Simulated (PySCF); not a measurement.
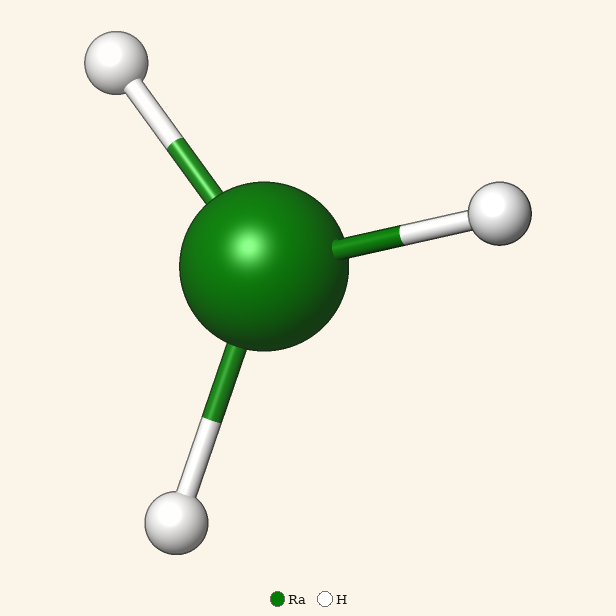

A ball-and-stick model of a molecule. Every bond is drawn as one stick, whatever its order.

Charge −1, singlet. The geometry was computed by an optimisation with PBE0/x2c-TZVP (spin-free X2C).

Count the atoms of each element.

RaH3(-), 4 atoms: 1 radium and 3 hydrogen.

How many bonds of each kind are drawn?

3 Ra–H. Sticks follow a distance rule.

How many sets of symmetry-equivalent atoms are there?

2: 1 Ra, 3 H.

The parts below concern this one geometry. Atoms keep their numbers from picture to picture.

## Shape

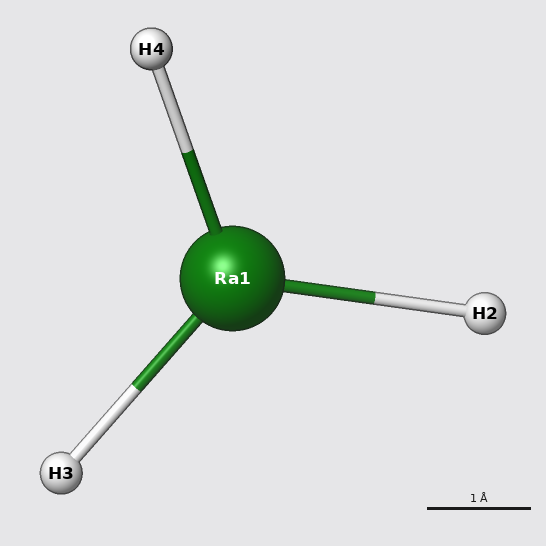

Numbered structure.

Give these bond angles: H2–Ra1–H3.

| angle | degrees |
| --- | --- |
| H2–Ra1–H3 | 120.0 |

## Thermal motion

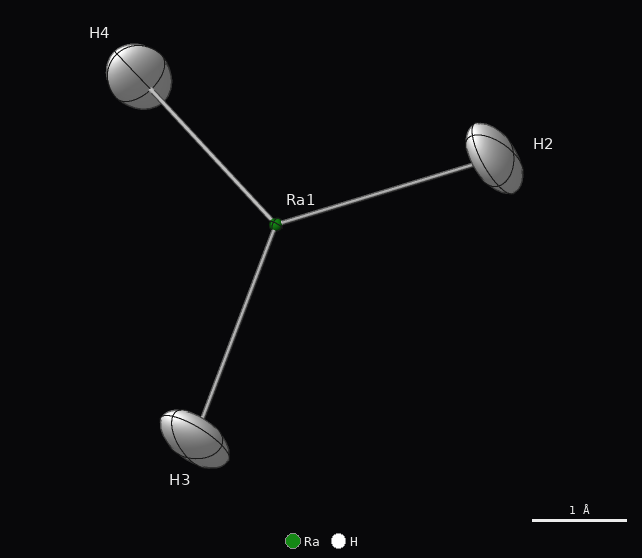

Displacement ellipsoids at the 50 % level, from the internal vibrations of the free molecule (harmonic, no overall translation or rotation; no half-axis is drawn under 0.075 Å). Vibrations computed with RKS-based PBE0, Ra cc-pVTZ-X2C, H x2c-TZVPall; spin-free X2C-1e, Gaussian nucleus; density fitting (PySCF 2.14.0). Temperature: 298 K.

Which atom has the largest mean-square displacement?

H2, H3, H4, with U_eq = 0.0794 Å².

Does H4 move more along its bond or across it?

Across it: the root-mean-square amplitude is 0.141 Å along the bond and up to 0.415 Å across, since bending and torsion are softer than stretching.

Give the displacement parameters, one line for each set of equivalent atoms.

```json
{"atom": "Ra1", "U_eq (Å²)": "0.00001", "rms amplitudes (Å)": "0.002, 0.002, 0.006"}
{"atom": "H2, H3, H4", "U_eq (Å²)": "0.0794", "rms amplitudes (Å)": "0.141, 0.215, 0.415"}
```

## Electronic properties

Method: RKS-based PBE0, Ra cc-pVTZ-X2C, H x2c-TZVPall; spin-free X2C-1e, Gaussian nucleus; density fitting (PySCF 2.14.0).

Give the ideal-gas entropy at 298 K (rigid rotor, harmonic) at this level.

266.5 J/(mol K).

Estimate the mean static polarisability.

108.6 bohr³.

Estimate the HOMO energy (Kohn–Sham orbital).

−1.23 eV.

What is the harmonic zero-point energy?

20.6 kJ/mol.

## Charges

The questions are on Mulliken charges. Method: RKS-based PBE0, Ra cc-pVTZ-X2C, H x2c-TZVPall; spin-free X2C-1e, Gaussian nucleus; density fitting (PySCF 2.14.0).

Give the Mulliken charges atom by atom.

```csv
atom,value (e)
Ra1,0.10
H2,−0.37
H3,−0.37
H4,−0.37
```

## Vibrations

Harmonic vibrations computed with RKS-based PBE0, Ra cc-pVTZ-X2C, H x2c-TZVPall; spin-free X2C-1e, Gaussian nucleus; density fitting (PySCF 2.14.0) at a stationary point of the same level.

How many vibrational modes are there, and where do they lie?

6 modes: 117, 348, 348, 848, 848, 944 cm⁻¹.

Mulliken values depend strongly on the basis set and can even reverse the polarity of a bond.

Timing: of two timed runs behind this (inputs of 4 atoms), the shorter took 33 s of wall time and the longer 91 s, on 2 to 4 threads of Arm Neoverse N1 (where recorded). Some hosts were shared, so the times are rough.
